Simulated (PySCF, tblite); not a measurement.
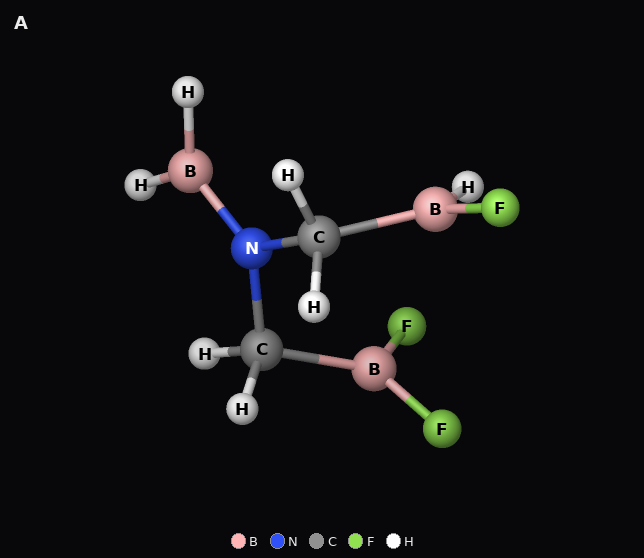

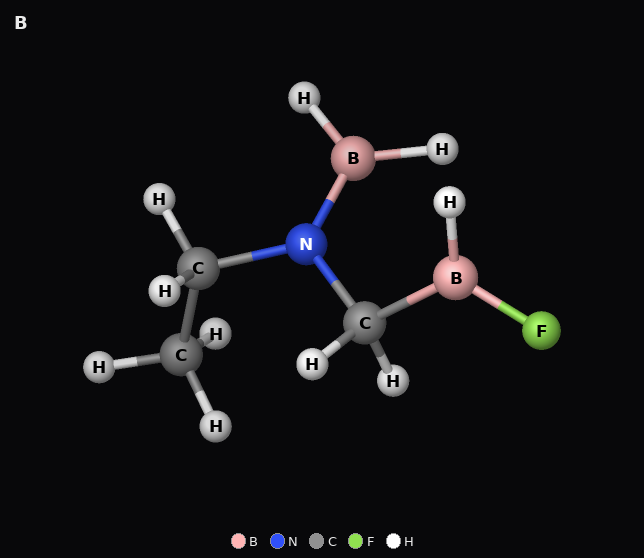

Two related species, optimised with GFN2-xTB; properties computed with PySCF 2.14.0. Both: charge 0, singlet.

Question: What are A and B?

Answer: A is C2H7B3F3N (BN(CBF)CB(F)F), B is C3H10B2FN (BN(CC)CBF).

Compare them. With CAM-B3LYP/def2-SVPD: dipole moment (D), HOMO–LUMO gap (eV), HOMO energy (Kohn–Sham orbital) (eV), lowest vertical singlet excitation (eV), mean static polarisability (bohr³). With PBE0/pcSseg-1: shielding of N (ppm), Hirshfeld charge of N (e), IAO charge of N (e). With GFN2-xTB: mean N–B length (Å), mean N–C length (Å).

```json
{"quantity": "dipole moment (D)", "A": "1.73", "B": "2.41"}
{"quantity": "HOMO–LUMO gap (eV)", "A": "8.67", "B": "9.31"}
{"quantity": "HOMO energy (Kohn–Sham orbital) (eV)", "A": "−9.01", "B": "−8.89"}
{"quantity": "lowest vertical singlet excitation (eV)", "A": "5.18", "B": "5.90"}
{"quantity": "mean static polarisability (bohr³)", "A": "71.9", "B": "72.7"}
{"quantity": "shielding of N (ppm)", "A": "127.3", "B": "105.7"}
{"quantity": "Hirshfeld charge of N (e)", "A": "−0.09", "B": "−0.09"}
{"quantity": "IAO charge of N (e)", "A": "−0.17", "B": "−0.18"}
{"quantity": "mean N–B length (Å)", "A": "1.377", "B": "1.378"}
{"quantity": "mean N–C length (Å)", "A": "1.461", "B": "1.454"}
```

Each is one conformer, and GFN2-xTB frequency runs at these geometries show minima.

The geometry is semi-empirical. Around B such bond lengths and angles can be off by a tenth of an ångström or more and by several degrees, and values that hang on the shape move with them.

Wall time of the runs with 16 to 17 atoms in the input: PBE0/pcSseg-1 NMR shielding in PySCF (2 runs), 37 to 59 s each; TDDFT CAM-B3LYP/def2-SVPD in PySCF (2 runs), 88 s to 1.9 min each. They ran on one thread of Arm Neoverse N1. Each time covers all that its run computed. The hosts were shared with other jobs.
